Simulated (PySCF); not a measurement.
## Geometry relaxation, with input and output: NClO (charge +1) (part 2 of 2)

The same run, continued: NClO (nitrosyl chloride), charge +1, multiplicity 2; HF/6-31G*, UHF (PySCF 2.14.0). The atoms were displaced at random from an optimised geometry. The geometry is that of the parent species in another charge or spin state.

The program's output, continued:
```
--------------- SecondOrderUHF_Scanner gradients ---------------
         x                y                z
0 O    -0.0003651099     0.0000776578    -0.0002002779
1 N     0.0003230425    -0.0001326175     0.0001693968
2 Cl     0.0000420674     0.0000549597     0.0000308811
----------------------------------------------
cycle 13: E = -588.360643727  dE = -1.93802e-06  norm(grad) = 0.000579509
Step   12 : Displace = 3.494e-03/4.633e-03 (rms/max) Trust = 3.000e-01 (=) Grad = 3.346e-04/4.236e-04 (rms/max) E (change) = -588.3606437270 (-1.938e-06) Quality = 1.583
Hessian Eigenvalues: 7.41614e-03 4.80468e-02 5.00000e-02 ... 5.00000e-02 5.00015e-02 3.55497e+00

Geometry optimization cycle 14
Cartesian coordinates (Angstrom)
 Atom        New coordinates             dX        dY        dZ
   O   1.182727  -0.541925   0.619243    0.003998 -0.004946  0.001693
   N   0.357167  -0.907006   0.100353    0.000972  0.003022  0.000928
  Cl  -1.498122   1.431700  -0.679906   -0.004970  0.001924 -0.002620
converged SCF energy = -588.360646817044  <S^2> = 0.75542305  2S+1 = 2.0054157
--------------- SecondOrderUHF_Scanner gradients ---------------
         x                y                z
0 O    -0.0004830347    -0.0000853946    -0.0002879427
1 N     0.0004990600     0.0000082239     0.0002877242
2 Cl    -0.0000160253     0.0000771707     0.0000002185
----------------------------------------------
cycle 14: E = -588.360646817  dE = -3.09007e-06  norm(grad) = 0.00081342
Step   13 : Displace = 5.429e-03/6.837e-03 (rms/max) Trust = 3.000e-01 (=) Grad = 4.696e-04/5.761e-04 (rms/max) E (change) = -588.3606468170 (-3.090e-06) Quality = 1.417
Hessian Eigenvalues: 9.83725e-03 2.10558e-02 5.00000e-02 ... 5.00000e-02 5.00002e-02 3.53925e+00

Geometry optimization cycle 15
Cartesian coordinates (Angstrom)
 Atom        New coordinates             dX        dY        dZ
   O   1.185427  -0.545793   0.620322    0.002700 -0.003868  0.001079
   N   0.356538  -0.902181   0.100581   -0.000629  0.004825  0.000228
  Cl  -1.500193   1.430744  -0.681212   -0.002071 -0.000957 -0.001307
converged SCF energy = -588.360648745806  <S^2> = 0.75542868  2S+1 = 2.0054213
--------------- SecondOrderUHF_Scanner gradients ---------------
         x                y                z
0 O    -0.0003170934    -0.0001099409    -0.0001956042
1 N     0.0003486825     0.0000584945     0.0002074692
2 Cl    -0.0000315891     0.0000514464    -0.0000118651
----------------------------------------------
cycle 15: E = -588.360648746  dE = -1.92876e-06  norm(grad) = 0.00056809
Step   14 : Displace = 4.204e-03/5.125e-03 (rms/max) Trust = 3.000e-01 (=) Grad = 3.280e-04/4.099e-04 (rms/max) E (change) = -588.3606487458 (-1.929e-06) Quality = 1.311
Hessian Eigenvalues: 7.10125e-03 2.06367e-02 5.00000e-02 ... 5.00000e-02 5.00002e-02 3.44806e+00

Geometry optimization cycle 16
Cartesian coordinates (Angstrom)
 Atom        New coordinates             dX        dY        dZ
   O   1.185748  -0.546681   0.620398    0.000321 -0.000888  0.000076
   N   0.355382  -0.899289   0.100270   -0.001156  0.002892 -0.000311
  Cl  -1.499358   1.428740  -0.680977    0.000835 -0.002003  0.000235
converged SCF energy = -588.360649250442  <S^2> = 0.75543502  2S+1 = 2.0054277
--------------- SecondOrderUHF_Scanner gradients ---------------
         x                y                z
0 O    -0.0000889911    -0.0000461732    -0.0000567666
1 N     0.0001033837     0.0000319384     0.0000632968
2 Cl    -0.0000143926     0.0000142348    -0.0000065302
----------------------------------------------
cycle 16: E = -588.36064925  dE = -5.04636e-07  norm(grad) = 0.000171584
Step   15 : Displace = 2.259e-03/3.135e-03 (rms/max) Trust = 3.000e-01 (=) Grad = 9.906e-05/1.254e-04 (rms/max) E (change) = -588.3606492504 (-5.046e-07) Quality = 1.180
Hessian Eigenvalues: 5.30026e-03 2.32444e-02 5.00000e-02 ... 5.00000e-02 5.00003e-02 3.37801e+00

Geometry optimization cycle 17
Cartesian coordinates (Angstrom)
 Atom        New coordinates             dX        dY        dZ
   O   1.185330  -0.546291   0.620205   -0.000418  0.000390 -0.000193
   N   0.354930  -0.898883   0.100060   -0.000452  0.000407 -0.000210
  Cl  -1.498488   1.427943  -0.680574    0.000870 -0.000797  0.000402
converged SCF energy = -588.360649297279  <S^2> = 0.75543691  2S+1 = 2.0054295
--------------- SecondOrderUHF_Scanner gradients ---------------
         x                y                z
0 O    -0.0000085390    -0.0000079494    -0.0000058767
1 N     0.0000109579     0.0000064123     0.0000070787
2 Cl    -0.0000024190     0.0000015371    -0.0000012020
----------------------------------------------
cycle 17: E = -588.360649297  dE = -4.68372e-08  norm(grad) = 1.9789e-05
```

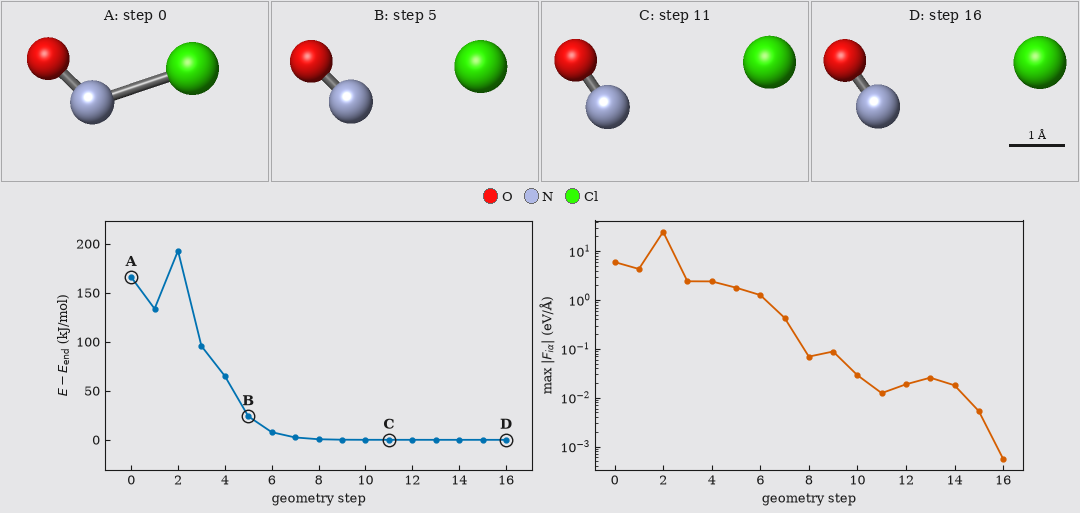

Figure 1. Frames of the relaxation (ball-and-stick view, seen on its broad side) above the curves, on which the letters mark them (steps are counted from 0).

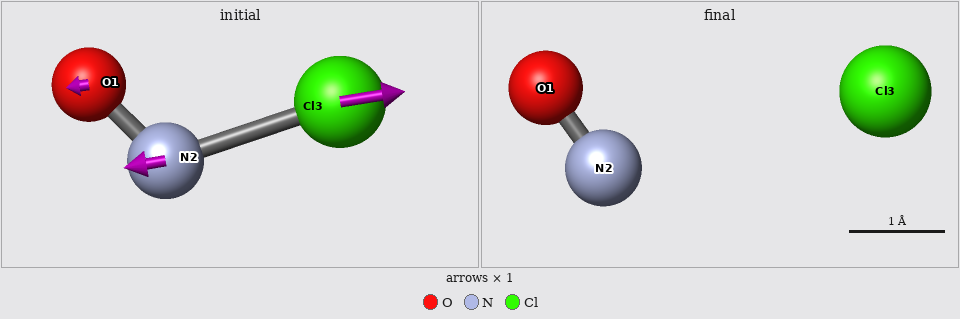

Figure 2. Before (left) and after (right) the relaxation, at one scale (ball-and-stick view, seen on its broad side). The pink arrows give the displacements, at true length. The atom that moves furthest after the best rigid fit is Cl3 (0.70 Å). By element the largest moves are Cl 0.70 Å, N 0.45 Å, O 0.25 Å. Distances before and after: N2–Cl3 1.938 → 3.075 Å, O1–N2 1.139 → 1.041 Å. Bonds break: N2–Cl3 (1.94 → 3.08 Å). After 16 geometry steps the energy has fallen by 166.1 kJ/mol. The largest force component goes from 6 to 0.00056 eV/Å. (Atoms are counted from 1 in the order of the input.)

```
Step   16 : Displace = 8.814e-04/1.246e-03 (rms/max) Trust = 3.000e-01 (=) Grad = 1.143e-05/1.454e-05 (rms/max) E (change) = -588.3606492973 (-4.684e-08) Quality = 1.143
Hessian Eigenvalues: 5.30026e-03 2.32444e-02 5.00000e-02 ... 5.00000e-02 5.00003e-02 3.37801e+00
Converged! =D

converged: True
O           1.18532951       -0.54629094        0.62020514
N           0.35493024       -0.89888254        0.10006018
Cl         -1.49848775        1.42794349       -0.68057432

WARN: HOMO -0.427434622086736 >= LUMO -0.427434622086736

converged SCF energy = -588.360649297307  <S^2> = 0.755437  2S+1 = 2.0054296
E(HF) = -588.360649297
frequencies (1/cm) [  87.8  148.1 2840.8]
temperature 298.1500 [K]
pressure 101325.00 [Pa]
Rotational constants [GHz] 83.46975 2.80367 2.71256
Symmetry number 1
Zero-point energy (ZPE) 0.00701 [Eh]   18402.824 [J/mol]
                           tot       elec      trans        rot        vib
Entropy [J/mol/K]       292.786      5.763    160.895     99.334     26.794
Cv [J/mol/K]             41.106      0.000     12.472     12.472     16.162
Cp [J/mol/K]             49.420      0.000     20.786     12.472     16.162
Internal energy [J/mol]                      3718.434   3718.434  22091.107
Internal energy [Eh]   -588.34940  -588.36065
Enthalpy [J/mol]                             6197.391   3718.434  22091.107
Enthalpy [Eh]          -588.34846
Gibbs free energy [J/mol]                  -41773.356 -25898.087  14102.508
Gibbs free energy [Eh] -588.38171
```

Trajectory as extended XYZ (Å, eV, eV/Å), 17 frames, from step=0 to step=16:
```
3
Properties=species:S:1:pos:R:3:forces:R:3 step=0 energy=-16008.38750
O     1.0185   -0.3814    0.5445   -5.4133  -1.5854  -3.3037
N     0.0583   -0.5874   -0.0323    5.9619   1.1853   3.5700
Cl   -1.0350    0.9516   -0.4725   -0.5486   0.4001  -0.2663
3
Properties=species:S:1:pos:R:3:forces:R:3 step=1 energy=-16008.72292
O     1.0179   -0.4139    0.5402   -3.1812  -0.8885  -1.9362
N     0.0891   -0.5691   -0.0124    4.3069  -0.3208   2.4352
Cl   -1.0653    0.9657   -0.4881   -1.1257   1.2093  -0.4990
3
Properties=species:S:1:pos:R:3:forces:R:3 step=2 energy=-16008.10948
O     1.0328   -0.5248    0.5352   24.7647   1.0296  14.3536
N     0.2079   -0.5460    0.0587  -23.1647  -3.0799 -13.6848
Cl   -1.1989    1.0535   -0.5542   -1.6000   2.0503  -0.6688
3
Properties=species:S:1:pos:R:3:forces:R:3 step=3 energy=-16009.11709
O     1.0498   -0.4761    0.5509   -0.7830   0.2625  -0.4178
N     0.1390   -0.5611    0.0172    2.3358  -2.4093   1.0477
Cl   -1.1469    1.0200   -0.5284   -1.5528   2.1468  -0.6299
3
Properties=species:S:1:pos:R:3:forces:R:3 step=4 energy=-16009.43462
O     1.0669   -0.4911    0.5589    0.6694   0.5109   0.4470
N     0.1688   -0.5960    0.0301    0.6409  -2.3976   0.0753
Cl   -1.1940    1.0698   -0.5494   -1.3102   1.8867  -0.5223
3
Properties=species:S:1:pos:R:3:forces:R:3 step=5 energy=-16009.86029
O     1.0909   -0.4926    0.5725    1.7841   0.5734   1.0950
N     0.2199   -0.6943    0.0475   -1.1334  -1.4818  -0.8321
Cl   -1.2690    1.1697   -0.5803   -0.6507   0.9084  -0.2629
3
Properties=species:S:1:pos:R:3:forces:R:3 step=6 energy=-16010.02803
O     1.1145   -0.4974    0.5855    1.2594   0.4288   0.7759
N     0.2631   -0.7749    0.0624   -0.9628  -0.8151  -0.6527
Cl   -1.3358    1.2551   -0.6082   -0.2967   0.3863  -0.1233
3
Properties=species:S:1:pos:R:3:forces:R:3 step=7 energy=-16010.08368
O     1.1346   -0.5055    0.5961    0.4309   0.1464   0.2654
N     0.2949   -0.8290    0.0741   -0.2875  -0.3196  -0.2042
Cl   -1.3878    1.3174   -0.6305   -0.1434   0.1732  -0.0612
3
Properties=species:S:1:pos:R:3:forces:R:3 step=8 energy=-16010.10264
O     1.1523   -0.5156    0.6050    0.0047  -0.0239  -0.0002
N     0.3219   -0.8696    0.0847    0.0592  -0.0454   0.0285
Cl   -1.4325    1.3680   -0.6500   -0.0639   0.0693  -0.0283
3
Properties=species:S:1:pos:R:3:forces:R:3 step=9 energy=-16010.10759
O     1.1651   -0.5247    0.6112   -0.0615  -0.0502  -0.0415
N     0.3407   -0.8947    0.0924    0.0881   0.0266   0.0539
Cl   -1.4640    1.4021   -0.6639   -0.0266   0.0235  -0.0124
3
Properties=species:S:1:pos:R:3:forces:R:3 step=10 energy=-16010.10855
O     1.1729   -0.5311    0.6149   -0.0188  -0.0268  -0.0141
N     0.3512   -0.9070    0.0969    0.0289   0.0222   0.0193
Cl   -1.4824    1.4209   -0.6722   -0.0101   0.0047  -0.0052
3
Properties=species:S:1:pos:R:3:forces:R:3 step=11 energy=-16010.10868
O     1.1765   -0.5344    0.6166    0.0084  -0.0115   0.0034
N     0.3549   -0.9101    0.0987   -0.0038   0.0124  -0.0006
Cl   -1.4896    1.4274   -0.6755   -0.0046  -0.0009  -0.0028
3
Properties=species:S:1:pos:R:3:forces:R:3 step=12 energy=-16010.10873
O     1.1787   -0.5370    0.6176    0.0188  -0.0040   0.0103
N     0.3562   -0.9100    0.0994   -0.0166   0.0068  -0.0087
Cl   -1.4932    1.4298   -0.6773   -0.0022  -0.0028  -0.0016
3
Properties=species:S:1:pos:R:3:forces:R:3 step=13 energy=-16010.10881
O     1.1827   -0.5419    0.6192    0.0248   0.0044   0.0148
N     0.3572   -0.9070    0.1004   -0.0257  -0.0004  -0.0148
Cl   -1.4981    1.4317   -0.6799    0.0008  -0.0040   0.0000
3
Properties=species:S:1:pos:R:3:forces:R:3 step=14 energy=-16010.10886
O     1.1854   -0.5458    0.6203    0.0163   0.0057   0.0101
N     0.3565   -0.9022    0.1006   -0.0179  -0.0030  -0.0107
Cl   -1.5002    1.4307   -0.6812    0.0016  -0.0026   0.0006
3
Properties=species:S:1:pos:R:3:forces:R:3 step=15 energy=-16010.10888
O     1.1857   -0.5467    0.6204    0.0046   0.0024   0.0029
N     0.3554   -0.8993    0.1003   -0.0053  -0.0016  -0.0033
Cl   -1.4994    1.4287   -0.6810    0.0007  -0.0007   0.0003
3
Properties=species:S:1:pos:R:3:forces:R:3 step=16 energy=-16010.10888
O     1.1853   -0.5463    0.6202    0.0004   0.0004   0.0003
N     0.3549   -0.8989    0.1001   -0.0006  -0.0003  -0.0004
Cl   -1.4985    1.4279   -0.6806    0.0001  -0.0001   0.0001
```

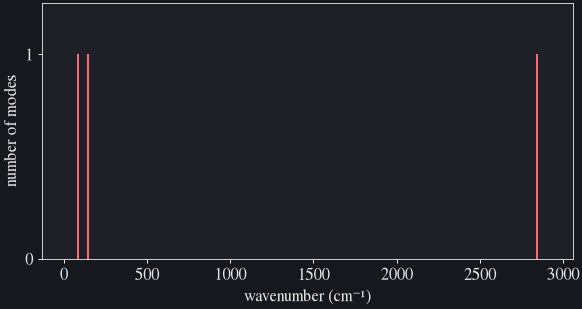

Figure 3. Harmonic vibrational wavenumbers from the force constants; neighbouring modes closer than 13 cm⁻¹ are counted in one stick. 3 modes from 88 to 2841 cm⁻¹, none imaginary.

The run was set up as follows.

Input (calc.py):
```python
import numpy
from pyscf import gto, symm
from pyscf.hessian import thermo
from pyscf.geomopt.geometric_solver import kernel as optimise

mol = gto.M(
    atom=[
    ('O', (1.018472, -0.381379, 0.544484)),
    ('N', (0.058332, -0.587417, -0.032300)),
    ('Cl', (-1.035032, 0.951566, -0.472493)),
],
    verbose=3,
    spin=1,
    basis='6-31g*',
    charge=1,
    max_memory=1860,
)

mf = mol.UHF()
mf.conv_tol = 1e-10
mf = mf.newton()
converged, mol_eq = optimise(mf, maxsteps=80)
print('converged:', converged)
print(mol_eq.tostring())

mf.reset(mol_eq)
mol = mol_eq
mf.kernel()
e_tot = mf.e_tot
print('E(%s) = %.9f' % ('HF', e_tot))
hess = mf.Hessian().kernel()
modes = thermo.harmonic_analysis(mol, hess)
print('frequencies (1/cm)', numpy.round(modes['freq_wavenumber'], 1))
symm.geom.TOLERANCE = 1e-3  # for the symmetry number
th = thermo.thermo(mf, modes['freq_au'], 298.15, 101325)
thermo.dump_thermo(mol, th)
```

Launch command:
```bash
OMP_NUM_THREADS=1 python calc.py
```

Summary:

```tsv
quantity	value
outcome	converged
total energy	−588.360649 hartree
basis functions	46
⟨S²⟩	0.755
zero-point energy	0.007009 hartree
wavenumbers, lowest and highest	88 and 2841 cm⁻¹
hardware	1 thread of Arm Neoverse V1, 24 GiB of memory available, shared host
wall time	26 s
peak memory	0.14 GiB
```

Remarks:

Also noted for this run: dipole of an ion depends on the origin.
